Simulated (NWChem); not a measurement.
**Energy and gradient calculation of SiH2S (part 1 of 3)**

- system: SiH2S, SMILES [SiH]S
- method: TPSS/6-31G*, RKS (NWChem 7.3.0)

The geometry comes from this level: PBE0-D4/def2-TZVP.

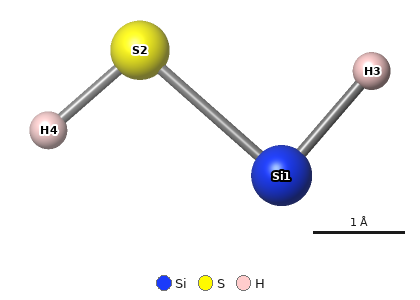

*The structure (ball-and-stick view, seen on its broad side; atoms are numbered from 1 in the order of the input).*

Bond lengths as drawn: H–S 1.35 Å, H–Si 1.52 Å and S–Si 2.12 Å.

The input
```
echo
start mymol
title "H2SSi TPSS"
memory 2200 mb
charge 0
geometry units atomic noautosym nocenter noautoz
Si    -0.49662003    -2.03032175     0.30443488
S      0.35999283     1.81186941    -0.39041742
H      1.92279633    -2.25028587     1.85457722
H     -1.68128933     2.35459875    -1.80695612
end
basis spherical bse
* library 6-31G*
end
dft
xc xtpss03 ctpss03
grid xfine
convergence energy 1e-08
maxiter 100
mulliken
end
task dft gradient
```

Machine: 1 thread of Intel Xeon (Sapphire Rapids), 16 GiB of memory available, shared host.

Run as:
```bash
nwchem mymol.nw > mymol.out
```

What the program printed
```
============================== echo of input deck ==============================
echo
start mymol
title "H2SSi TPSS"
memory 2200 mb
charge 0
geometry units atomic noautosym nocenter noautoz
Si    -0.49662003    -2.03032175     0.30443488
S      0.35999283     1.81186941    -0.39041742
H      1.92279633    -2.25028587     1.85457722
H     -1.68128933     2.35459875    -1.80695612
end
basis spherical bse
* library 6-31G*
end
dft
xc xtpss03 ctpss03
grid xfine
convergence energy 1e-08
maxiter 100
mulliken
end
task dft gradient
================================================================================

             Northwest Computational Chemistry Package (NWChem) 7.3.0
             --------------------------------------------------------

           Job information
           ---------------

    nwchem branch   = 7.3.0
    use scalapack   = T
    input           = mymol.nw
    prefix          = mymol.
    data base       = ./mymol.db
    status          = startup
    nproc           =        1

           Memory information
           ------------------

    heap     =     72089594 doubles =      550.0 Mbytes
    stack    =     72089599 doubles =      550.0 Mbytes
    global   =    144179200 doubles =     1100.0 Mbytes (distinct from heap & stack)
    total    =    288358393 doubles =     2200.0 Mbytes
    verify   = yes
    hardfail = no

           Directory information
           ---------------------

  0 permanent = .
  0 scratch   = .

                                NWChem Input Module
                                -------------------

                                    H2SSi TPSS
                                    ----------

                             Geometry "geometry" -> ""
                             -------------------------

 Output coordinates in a.u. (scale by  1.000000000 to convert to a.u.)

  No.       Tag          Charge          X              Y              Z
 ---- ---------------- ---------- -------------- -------------- --------------
    1 Si                  14.0000    -0.49662003    -2.03032175     0.30443488
    2 S                   16.0000     0.35999283     1.81186941    -0.39041742
    3 H                    1.0000     1.92279633    -2.25028587     1.85457722
    4 H                    1.0000    -1.68128933     2.35459875    -1.80695612

      Atomic Mass
      -----------

      Si                27.976930
      S                 31.972070
      H                  1.007825

 Effective nuclear repulsion energy (a.u.)      73.3930778917

            Nuclear Dipole moment (a.u.)
            ----------------------------
        X                 Y               Z
 ---------------- ---------------- ----------------
    -0.9512881400     0.6697189400    -1.9369693000

            XYZ format geometry
            -------------------
     4
 geometry
 Si                   -0.26280002    -1.07440008     0.16110001
 S                     0.19050002     0.95880007    -0.20660002
 H                     1.01750007    -1.19080009     0.98140007
 H                    -0.88970006     1.24600009    -0.95620007

 ==============================================================================
                                internuclear distances
 ------------------------------------------------------------------------------
       center one      |      center two      | atomic units |       a.u.
 ------------------------------------------------------------------------------
    2 S                |   1 Si               |     3.99738  |     3.99738
    3 H                |   1 Si               |     2.88182  |     2.88182
    4 H                |   2 S                |     2.54322  |     2.54322
 ------------------------------------------------------------------------------
                         number of included internuclear distances:          3
 ==============================================================================

 ==============================================================================
                                 internuclear angles
 ------------------------------------------------------------------------------
        center 1       |       center 2       |       center 3       |  degrees
 ------------------------------------------------------------------------------
    2 S                |   1 Si               |   3 H                |    89.25
    1 Si               |   2 S                |   4 H                |    97.47
 ------------------------------------------------------------------------------
                            number of included internuclear angles:          2
 ==============================================================================

 Summary of "ao basis" -> "" (spherical)
 ------------------------------------------------------------------------------
       Tag                 Description            Shells   Functions and Types
 ---------------- ------------------------------  ------  ---------------------
 *                           6-31G*                   on all atoms

                                 NWChem DFT Module
                                 -----------------

                                    H2SSi TPSS

                      Basis "ao basis" -> "ao basis" (spherical)
                      -----
  [basis functions not shown]

 Summary of "ao basis" -> "ao basis" (spherical)
 ------------------------------------------------------------------------------
       Tag                 Description            Shells   Functions and Types
 ---------------- ------------------------------  ------  ---------------------
 Si                          6-31G*                  8       18   4s3p1d
 S                           6-31G*                  8       18   4s3p1d
 H                           6-31G*                  2        2   2s

 Summary of "ao basis" -> "ao basis" (spherical)
 ------------------------------------------------------------------------------
       Tag                 Description            Shells   Functions and Types
 ---------------- ------------------------------  ------  ---------------------
 Si                          6-31G*                  8       18   4s3p1d
 S                           6-31G*                  8       18   4s3p1d
 H                           6-31G*                  2        2   2s

  Caching 1-el integrals
  itol2e modified to match energy
  convergence criterion.
  tol_rho modified to match energy
  convergence criterion.

            General Information
            -------------------
          SCF calculation type: DFT
          Wavefunction type:  closed shell.
          No. of atoms     :     4
          No. of electrons :    32
           Alpha electrons :    16
            Beta electrons :    16
          Charge           :     0
          Spin multiplicity:     1
          Use of symmetry is: off; symmetry adaption is: off
          Maximum number of iterations: 100
          AO basis - number of functions:    40
                     number of shells:    20
          Convergence on energy requested:  1.00D-08
          Convergence on density requested:  1.00D-05
          Convergence on gradient requested:  5.00D-04

              XC Information
              --------------
                  TPSS metaGGA Exchange Functional  1.000
             TPSS03 metaGGA Correlation Functional  1.000

             Grid Information
             ----------------
          Grid used for XC integration:  xfine
          Radial quadrature: Mura-Knowles
          Angular quadrature: Lebedev.
          Tag              B.-S. Rad. Rad. Pts. Rad. Cut. Ang. Pts.
          ---              ---------- --------- --------- ---------
          Si                  1.10      125           9.0      1454
          S                   1.00      125          10.0      1454
          H                   0.35      100          10.0      1202
          Grid pruning is: on
          Number of quadrature shells:   450
          Spatial weights used:  Erf1

          Convergence Information
          -----------------------
          Convergence aids based upon iterative change in
          total energy or number of iterations.
          Levelshifting, if invoked, occurs when the
          HOMO/LUMO gap drops below (HL_TOL):  1.00D-02
          DIIS, if invoked, will attempt to extrapolate
          using up to (NFOCK): 10 stored Fock matrices.

                    Damping( 0%)  Levelshifting(0.5)       DIIS
                  --------------- ------------------- ---------------
          dE  on:    start            ASAP                start
          dE off:    2 iters        100 iters           100 iters

      Screening Tolerance Information
      -------------------------------
          Density screening/tol_rho:  1.00D-11
          AO Gaussian exp screening on grid/accAOfunc:  18
          CD Gaussian exp screening on grid/accCDfunc:  20
          XC Gaussian exp screening on grid/accXCfunc:  20
          Schwarz screening/accCoul:  1.00D-09

      Superposition of Atomic Density Guess
      -------------------------------------

 Sum of atomic energies:        -687.26945339

      Non-variational initial energy
      ------------------------------

 Total energy =    -687.602305
 1-e energy   =   -1097.061411
 2-e energy   =     336.066027
 HOMO         =      -0.231868
 LUMO         =      -0.057454

   Time after variat. SCF:      0.2

     ---------------------------------------------
      Total Density - Mulliken Population Analysis
     ---------------------------------------------

    Atom       Charge   Shell Charges
 -----------   ------   -------------------------------------------------------
    1 Si  14    13.56   2.00  2.00  5.97  1.20  1.17  0.66  0.49  0.08
    2 S   16    16.52   2.00  2.00  5.98  1.33  3.12  0.54  1.53  0.03
    3 H    1     1.17   0.49  0.68
    4 H    1     0.75   0.40  0.35
   Time prior to 1st pass:      0.2

 Grid_pts file          = ./mymol.gridpts.0
 Record size in doubles =  12289        No. of grid_pts per rec  =   3070
 Max. records in memory =    236        Max. recs in file   = *********

           Memory utilization after 1st SCF pass:
           Heap Space remaining (MW):       35.63            35632130
          Stack Space remaining (MW):       72.09            72089228

   convergence    iter        energy       DeltaE   RMS-Dens  Diis-err    time
 ---------------- ----- ----------------- --------- --------- ---------  ------
 d= 0,ls=0.0,diis     1   -688.8404655684 -7.62D+02  2.23D-02  1.76D-01     1.1
 d= 0,ls=0.0,diis     2   -688.8225091587  1.80D-02  1.82D-02  2.17D-01     1.8
 d= 0,ls=0.0,diis     3   -688.8575700024 -3.51D-02  7.51D-03  5.11D-02     2.7
 d= 0,ls=0.0,diis     4   -688.8683947354 -1.08D-02  1.71D-03  2.34D-03     3.5
 d= 0,ls=0.0,diis     5   -688.8688665384 -4.72D-04  3.67D-04  4.67D-05     4.4
  Resetting Diis
 d= 0,ls=0.0,diis     6   -688.8688790070 -1.25D-05  7.22D-05  2.68D-06     5.2
 d= 0,ls=0.0,diis     7   -688.8688797394 -7.32D-07  1.85D-05  1.02D-07     6.1
 d= 0,ls=0.0,diis     8   -688.8688797299  9.50D-09  1.17D-05  1.53D-07     7.0
 d= 0,ls=0.0,diis     9   -688.8688797562 -2.63D-08  3.07D-06  8.70D-09     7.8
 d= 0,ls=0.0,diis    10   -688.8688797581 -1.91D-09  4.26D-07  2.37D-10     8.7

         Total DFT energy =     -688.868879758102
      One electron energy =    -1098.272376513239
           Coulomb energy =      383.364454689431
    Exchange-Corr. energy =      -47.354035825966
 Nuclear repulsion energy =       73.393077891671

 Numeric. integr. density =       31.999999996201

     Total iterative time =      8.5s

                       DFT Final Molecular Orbital Analysis
                       ------------------------------------

 Vector    1  Occ=2.000000D+00  E=-8.836846D+01
              MO Center=  1.9D-01,  9.6D-01, -2.1D-01, r^2= 3.6D-03
   Bfn.  Coefficient  Atom+Function         Bfn.  Coefficient  Atom+Function
  ----- ------------  ---------------      ----- ------------  ---------------
    19      0.996762  2 S  s

 Vector    2  Occ=2.000000D+00  E=-6.569738D+01
              MO Center= -2.6D-01, -1.1D+00,  1.6D-01, r^2= 4.7D-03
   Bfn.  Coefficient  Atom+Function         Bfn.  Coefficient  Atom+Function
  ----- ------------  ---------------      ----- ------------  ---------------
     1      0.997223  1 Si s

 Vector    3  Occ=2.000000D+00  E=-7.754864D+00
              MO Center=  1.9D-01,  9.6D-01, -2.1D-01, r^2= 7.6D-02
   Bfn.  Coefficient  Atom+Function         Bfn.  Coefficient  Atom+Function
  ----- ------------  ---------------      ----- ------------  ---------------
    20      1.027245  2 S  s                 19     -0.280299  2 S  s
    24      0.040198  2 S  s                 28     -0.026836  2 S  s

 Vector    4  Occ=2.000000D+00  E=-5.735007D+00
              MO Center=  1.9D-01,  9.6D-01, -2.1D-01, r^2= 6.9D-02
   Bfn.  Coefficient  Atom+Function         Bfn.  Coefficient  Atom+Function
  ----- ------------  ---------------      ----- ------------  ---------------
    21      0.686205  2 S  px                23      0.558910  2 S  pz
    22     -0.444219  2 S  py

 Vector    5  Occ=2.000000D+00  E=-5.729866D+00
              MO Center=  1.9D-01,  9.6D-01, -2.1D-01, r^2= 6.9D-02
   Bfn.  Coefficient  Atom+Function         Bfn.  Coefficient  Atom+Function
  ----- ------------  ---------------      ----- ------------  ---------------
    22      0.846202  2 S  py                21      0.512642  2 S  px
    23      0.043359  2 S  pz                26      0.027864  2 S  py

 Vector    6  Occ=2.000000D+00  E=-5.728700D+00
              MO Center=  1.9D-01,  9.6D-01, -2.1D-01, r^2= 6.9D-02
   Bfn.  Coefficient  Atom+Function         Bfn.  Coefficient  Atom+Function
  ----- ------------  ---------------      ----- ------------  ---------------
    23      0.816643  2 S  pz                21     -0.497235  2 S  px
    22      0.259387  2 S  py                27      0.025629  2 S  pz

 Vector    7  Occ=2.000000D+00  E=-5.131276D+00
              MO Center= -2.6D-01, -1.1D+00,  1.6D-01, r^2= 1.1D-01
   Bfn.  Coefficient  Atom+Function         Bfn.  Coefficient  Atom+Function
  ----- ------------  ---------------      ----- ------------  ---------------
     2      1.026979  1 Si s                  1     -0.268542  1 Si s
     6      0.029808  1 Si s

 Vector    8  Occ=2.000000D+00  E=-3.510640D+00
              MO Center= -2.6D-01, -1.1D+00,  1.6D-01, r^2= 1.0D-01
   Bfn.  Coefficient  Atom+Function         Bfn.  Coefficient  Atom+Function
  ----- ------------  ---------------      ----- ------------  ---------------
     5      0.816366  1 Si pz                 3     -0.499317  1 Si px
     4      0.258931  1 Si py                 9      0.026350  1 Si pz

 Vector    9  Occ=2.000000D+00  E=-3.505631D+00
              MO Center= -2.6D-01, -1.1D+00,  1.6D-01, r^2= 1.0D-01
   Bfn.  Coefficient  Atom+Function         Bfn.  Coefficient  Atom+Function
  ----- ------------  ---------------      ----- ------------  ---------------
     4      0.914626  1 Si py                 5     -0.362479  1 Si pz
     3     -0.118343  1 Si px                 8      0.031687  1 Si py

 Vector   10  Occ=2.000000D+00  E=-3.500897D+00
              MO Center= -2.6D-01, -1.1D+00,  1.6D-01, r^2= 1.0D-01
   Bfn.  Coefficient  Atom+Function         Bfn.  Coefficient  Atom+Function
  ----- ------------  ---------------      ----- ------------  ---------------
     3      0.848145  1 Si px                 5      0.429974  1 Si pz
     4      0.279908  1 Si py                 7      0.027616  1 Si px

 Vector   11  Occ=2.000000D+00  E=-7.012839D-01
              MO Center= -6.2D-02,  7.9D-01, -3.1D-01, r^2= 1.1D+00
   Bfn.  Coefficient  Atom+Function         Bfn.  Coefficient  Atom+Function
  ----- ------------  ---------------      ----- ------------  ---------------
    24      0.654364  2 S  s                 20     -0.327844  2 S  s
    28      0.268255  2 S  s                 39      0.150701  4 H  s
     6      0.149556  1 Si s                 25     -0.101623  2 S  px
     8      0.086896  1 Si py                 2     -0.076137  1 Si s
    19      0.071348  2 S  s                 26     -0.048436  2 S  py
```

The NWChem run behind this (4 atoms in its input) took 12 s of wall time on one thread of Intel Xeon Platinum 8488C (Sapphire Rapids). The machine was shared, so the time is rough.
